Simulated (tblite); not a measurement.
**GFN2-xTB run of Si2H3OF2 (SMILES F[SiH](F)O[SiH2])**

Aim: the electronic atomisation energy of Si2H3OF2 at GFN2-xTB, from 5 runs. 

The calculation is run with tblite 0.8.0.

22 further runs of the same task are left out: 22 set aside as unsound or not needed.

## 1. Starting point

Si2H3OF2: 8 atoms, total charge 0, spin state doublet. SMILES: `F[SiH](F)O[SiH2]`. Geometry: optimised at GFN2-xTB. This is one conformer, not always the lowest.

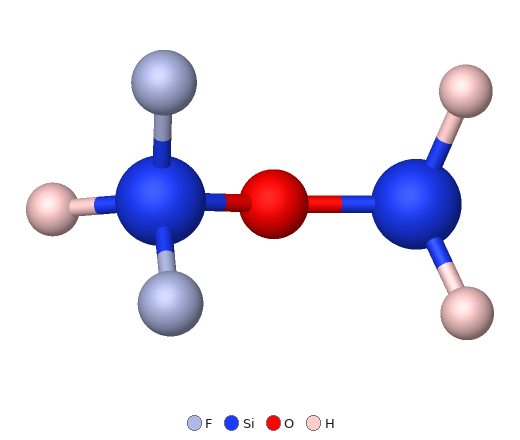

The structure, seen from a chosen angle (fluorine light blue, silicon blue, oxygen red, hydrogen pink).

## 2. The harmonic vibrations at GFN2-xTB

molecule.xyz reads:

```xyz
8

F     -0.217839     0.692679     2.034353
Si     0.843800     0.194306     0.956144
F      1.056800    -1.332371     1.357880
O      0.211636     0.280116    -0.498125
Si    -0.895521    -0.002460    -1.680094
H      2.063406     0.941802     1.018683
H     -2.124971     0.663188    -1.285588
H     -0.937310    -1.437250    -1.903252
```

job.py reads:

```python
import json
import numpy as np
from tblite.interface import Calculator
from tblite.interface import symbols_to_numbers
from ase.data import atomic_masses

symbols = list(map(str, np.loadtxt("molecule.xyz", skiprows=2, usecols=0, dtype=str, ndmin=1)))
numbers = np.array(symbols_to_numbers(symbols))
positions = np.loadtxt("molecule.xyz", skiprows=2, usecols=(1, 2, 3), ndmin=2) / 0.529177210903

xtb = Calculator("GFN2-xTB", numbers, positions, charge=0, uhf=1)
xtb.set("verbosity", 0)
xtb.set("accuracy", 0.01)
xtb.add("spin-polarization", 1.0)
result = xtb.singlepoint()
h = 0.005  # bohr
n = positions.size
H, D = np.zeros((n, n)), np.zeros((n, 3))
for a in range(n):
    g, d = [], []
    for sign in (1, -1):
        x = positions.ravel().copy()
        x[a] += sign * h
        xtb.update(x.reshape(-1, 3))
        y = xtb.singlepoint()
        g.append(y.get('gradient').ravel())
        d.append(y.get('dipole'))
    H[a], D[a] = (g[0] - g[1]) / (2 * h), (d[0] - d[1]) / (2 * h)
mass = np.repeat(atomic_masses[numbers], 3)
H = (H + H.T) / 2 / np.sqrt(np.outer(mass, mass))
# project out translations and rotations
com = positions - atomic_masses[numbers] @ positions / atomic_masses[numbers].sum()
T = [np.tile(v, len(numbers)) for v in np.eye(3)] + [np.cross(com, v).ravel() for v in np.eye(3)]
U, sv, _ = np.linalg.svd((np.array(T) * np.sqrt(mass)).T)
Q = U[:, (sv > 1e-3 * sv.max()).sum():]
w, V = np.linalg.eigh(Q.T @ H @ Q)
freq = np.sign(w) * np.sqrt(np.abs(w)) * 5140.487
inten = (((Q @ V).T / np.sqrt(mass)) @ D) ** 2
inten = inten.sum(axis=1) * 974.88
print(f"E = {result.get('energy'):.8f} Eh, max gradient {np.abs(result.get('gradient')).max():.2e} Eh/bohr")
print("mode   frequency/cm^-1   IR/(km/mol)")
for i, (v, s) in enumerate(zip(freq, inten), 1):
    print(f"{i:4d} {v:14.2f} {s:14.3f}")
zpe = freq[freq > 0].sum() / 2 / 219474.63
print(f"imaginary modes: {(freq < -10).sum()}, zero-point energy {zpe:.6f} Eh = {zpe * 627.5095:.4f} kcal/mol")
out = {k: np.asarray(result.get(k)).tolist() for k in ("energy", "gradient", "charges", "dipole", "orbital-energies", "orbital-occupations")}
out.update(symbols=symbols, positions=(positions * 0.529177210903).tolist(), frequencies=freq.tolist(), intensities=inten.tolist(), zpe=zpe)
json.dump(out, open("results.json", "w"))
```

Run with:

```bash
python job.py
```

Standard output:

```text
E = -18.70631645 Eh, max gradient 2.72e-05 Eh/bohr
mode   frequency/cm^-1   IR/(km/mol)
   1           4.18          2.529
   2          53.83          0.472
   3          69.40          7.532
   4         225.11         19.911
   5         233.49         12.793
   6         318.58        110.778
   7         555.68         15.422
   8         573.04         62.236
   9         618.88         81.982
  10         637.55        138.676
  11         684.90        156.920
  12         707.91         86.069
  13         853.00        188.998
  14         891.31        250.955
  15        1135.83        705.998
  16        2338.46         68.091
  17        2340.48        523.722
  18        2542.27        165.488
imaginary modes: 0, zero-point energy 0.033680 Eh = 21.1347 kcal/mol
```

It took 1.5 s on 1 thread of Intel Xeon at 2.50GHz (Skylake/Cascade Lake), shared host.

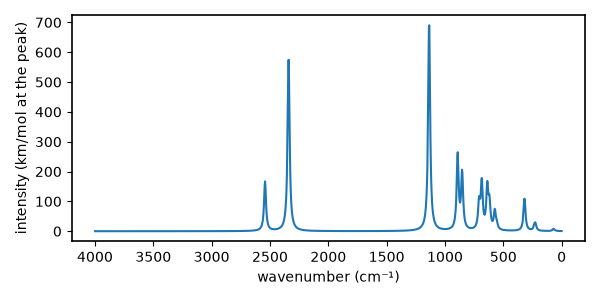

Harmonic infrared spectrum, unscaled, lines broadened by 10 cm⁻¹.

## 3. The F atom: a single-point energy at GFN2-xTB

script.py reads:

```python
# GFN2-xTB single point
import json
import numpy as np
from tblite.interface import Calculator
from tblite.interface import symbols_to_numbers

geometry = """
F      0.000000     0.000000     0.000000
"""
lines = [l.split() for l in geometry.strip().splitlines()]
symbols = [l[0] for l in lines]
numbers = np.array(symbols_to_numbers(symbols))
positions = np.array([l[1:4] for l in lines], float) / 0.529177210903

xtb = Calculator("GFN2-xTB", numbers, positions, charge=0, uhf=1)
xtb.set("accuracy", 0.1)
xtb.add("spin-polarization", 1.0)
res = xtb.singlepoint()

print(f"Energy: {res.get('energy') * 27.211386:.8f} eV")
eps = np.atleast_2d(res.get("orbital-energies")) * 27.211386
occ = np.atleast_2d(res.get("orbital-occupations"))
filled = occ.sum(axis=0) if eps.shape[0] == 1 else occ[0]
homo = np.nonzero(filled > 0.5)[0].max()
print(f"HOMO {eps[0, homo]:.4f} eV")
if homo + 1 < eps.shape[1]:
    print(f"LUMO {eps[0, homo + 1]:.4f} eV, gap {eps[0, homo + 1] - eps[0, homo]:.4f} eV")
mu = res.get("dipole") * 2.541746
print(f"dipole: {np.linalg.norm(mu):.4f} D, components " + " ".join(f"{c:.4f}" for c in mu))
q = res.get("charges")
print("Charges:", " ".join(f"{s}{i + 1}={c:+.4f}" for i, (s, c) in enumerate(zip(symbols, q))))
out = {k: np.asarray(res.get(k)).tolist() for k in ("energy", "gradient", "charges", "dipole", "orbital-energies", "orbital-occupations")}
out.update(symbols=symbols, positions=(positions * 0.529177210903).tolist())
json.dump(out, open("results.json", "w"))
```

Run the same way, it converges to -4.63430 Eh (log not shown).

## 4. The H atom: a single-point energy at GFN2-xTB

script.py reads:

```python
import json
import numpy as np
from tblite.interface import Calculator
from tblite.interface import symbols_to_numbers

geometry = """
H      0.000000     0.000000     0.000000
"""
lines = [l.split() for l in geometry.strip().splitlines()]
symbols = [l[0] for l in lines]
numbers = np.array(symbols_to_numbers(symbols))
positions = np.array([l[1:4] for l in lines], float) / 0.529177210903

calc = Calculator("GFN2-xTB", numbers, positions, charge=0, uhf=1)
calc.set("accuracy", 0.1)
calc.add("spin-polarization", 1.0)
result = calc.singlepoint()

print(f"Energy: {result.get('energy') * 2625.4996:.8f} kJ/mol")
eps = np.atleast_2d(result.get("orbital-energies")) * 27.211386
occ = np.atleast_2d(result.get("orbital-occupations"))
filled = occ.sum(axis=0) if eps.shape[0] == 1 else occ[0]
homo = np.nonzero(filled > 0.5)[0].max()
print(f"HOMO {eps[0, homo]:.4f} eV")
if homo + 1 < eps.shape[1]:
    print(f"LUMO {eps[0, homo + 1]:.4f} eV, gap {eps[0, homo + 1] - eps[0, homo]:.4f} eV")
mu = result.get("dipole") * 2.541746
print(f"Dipole moment: {np.linalg.norm(mu):.4f} D, components " + " ".join(f"{c:.4f}" for c in mu))
q = result.get("charges")
print("Charges:", " ".join(f"{s}{i + 1}={c:+.4f}" for i, (s, c) in enumerate(zip(symbols, q))))
out = {k: np.asarray(result.get(k)).tolist() for k in ("energy", "gradient", "charges", "dipole", "orbital-energies", "orbital-occupations")}
out.update(symbols=symbols, positions=(positions * 0.529177210903).tolist())
json.dump(out, open("results.json", "w"))
```

Run the same way, it converges to -0.42930 Eh (log not shown).

## 5. The O atom: the energy at GFN2-xTB

xtb_job.py reads:

```python
import json
import numpy as np
from tblite.interface import Calculator

symbols = ["O"]
numbers = np.array([8])
positions = np.array([
    [0.000000, 0.000000, 0.000000],
]) / 0.5291772

calc = Calculator("GFN2-xTB", numbers, positions, charge=0, uhf=2)
calc.set("verbosity", 0)
calc.set("accuracy", 0.1)
calc.add("spin-polarization", 1.0)
sp = calc.singlepoint()

print(f"Energy: {sp.get('energy') * 627.5095:.8f} kcal/mol")
eps = np.atleast_2d(sp.get("orbital-energies")) * 27.211386
occ = np.atleast_2d(sp.get("orbital-occupations"))
filled = occ.sum(axis=0) if eps.shape[0] == 1 else occ[0]
homo = np.nonzero(filled > 0.5)[0].max()
print("  MO   occupation   energy/eV")
for i in range(max(0, homo - 4), min(eps.shape[1], homo + 5)):
    print(f"{i + 1:4d} {filled[i]:10.4f} {eps[0, i]:12.4f}")
mu = sp.get("dipole") * 2.541746
print(f"|mu|: {np.linalg.norm(mu):.4f} D, components " + " ".join(f"{c:.4f}" for c in mu))
q = sp.get("charges")
print("Charges:", " ".join(f"{s}{i + 1}={c:+.4f}" for i, (s, c) in enumerate(zip(symbols, q))))
out = {k: np.asarray(sp.get(k)).tolist() for k in ("energy", "gradient", "charges", "dipole", "orbital-energies", "orbital-occupations")}
out.update(symbols=symbols, positions=(positions * 0.529177210903).tolist())
json.dump(out, open("results.json", "w"))
```

Run the same way, it converges to -3.82331 Eh (log not shown).

## 6. The Si atom: a single-point energy at GFN2-xTB

input.xyz reads:

```xyz
1

Si     0.000000     0.000000     0.000000
```

run.py reads:

```python
import json
import numpy as np
from tblite.interface import Calculator
from tblite.interface import symbols_to_numbers

symbols = list(map(str, np.loadtxt("input.xyz", skiprows=2, usecols=0, dtype=str, ndmin=1)))
numbers = np.array(symbols_to_numbers(symbols))
positions = np.loadtxt("input.xyz", skiprows=2, usecols=(1, 2, 3), ndmin=2) / 0.5291772

calc = Calculator("GFN2-xTB", numbers, positions, charge=0, uhf=2)
calc.set("accuracy", 0.1)
calc.add("spin-polarization", 1.0)
res = calc.singlepoint()

print(f"E(total): {res.get('energy') * 627.5095:.8f} kcal/mol")
eps = np.atleast_2d(res.get("orbital-energies")) * 27.211386
occ = np.atleast_2d(res.get("orbital-occupations"))
filled = occ.sum(axis=0) if eps.shape[0] == 1 else occ[0]
homo = np.nonzero(filled > 0.5)[0].max()
print("  MO   occupation   energy/eV")
for i in range(max(0, homo - 4), min(eps.shape[1], homo + 5)):
    print(f"{i + 1:4d} {filled[i]:10.4f} {eps[0, i]:12.4f}")
mu = res.get("dipole") * 2.541746
print(f"|mu|: {np.linalg.norm(mu):.4f} D, components " + " ".join(f"{c:.4f}" for c in mu))
q = res.get("charges")
print("Charges:", " ".join(f"{s}{i + 1}={c:+.4f}" for i, (s, c) in enumerate(zip(symbols, q))))
out = {k: np.asarray(res.get(k)).tolist() for k in ("energy", "gradient", "charges", "dipole", "orbital-energies", "orbital-occupations")}
out.update(symbols=symbols, positions=(positions * 0.529177210903).tolist())
json.dump(out, open("results.json", "w"))
```

Run the same way, it converges to -1.59836 Eh (log not shown).

## 7. Results

At GFN2-xTB:

```
                                       quantity         value
                         molecule: total energy  -18.70632 Eh
                        molecule: dipole moment        2.03 D
molecule: HOMO energy (as the program lists it)      -8.32 eV
molecule: LUMO energy (as the program lists it)      -5.59 eV
             molecule: largest force on an atom    0.002 eV/Å
           molecule: lowest harmonic wavenumber        4 cm⁻¹
          molecule: highest harmonic wavenumber     2542 cm⁻¹
                    molecule: zero-point energy   88.4 kJ/mol
                           F atom: total energy   -4.63430 Eh
                          F atom: dipole moment        0.00 D
  F atom: HOMO energy (as the program lists it)     -16.56 eV
               F atom: largest force on an atom    0.000 eV/Å
                           H atom: total energy   -0.42930 Eh
                          H atom: dipole moment        0.00 D
  H atom: HOMO energy (as the program lists it)     -12.66 eV
               H atom: largest force on an atom    0.000 eV/Å
                           O atom: total energy   -3.82331 Eh
                          O atom: dipole moment        0.00 D
  O atom: HOMO energy (as the program lists it)     -17.02 eV
               O atom: largest force on an atom    0.000 eV/Å
                          Si atom: total energy   -1.59836 Eh
                         Si atom: dipole moment        0.00 D
 Si atom: HOMO energy (as the program lists it)      -5.62 eV
 Si atom: LUMO energy (as the program lists it)       0.28 eV
              Si atom: largest force on an atom    0.000 eV/Å
                  electronic atomisation energy     30.743 eV
```

**Reading.** Taking the molecule apart into free atoms costs 30.74 eV (709 kcal/mol), before zero-point energy and without spin-orbit coupling. Tight-binding and semi-empirical models aren't fitted to free atoms, so this value can be far from the true one. All 18 modes (molecule) are real, though the softest (4 cm⁻¹) is within numerical noise.
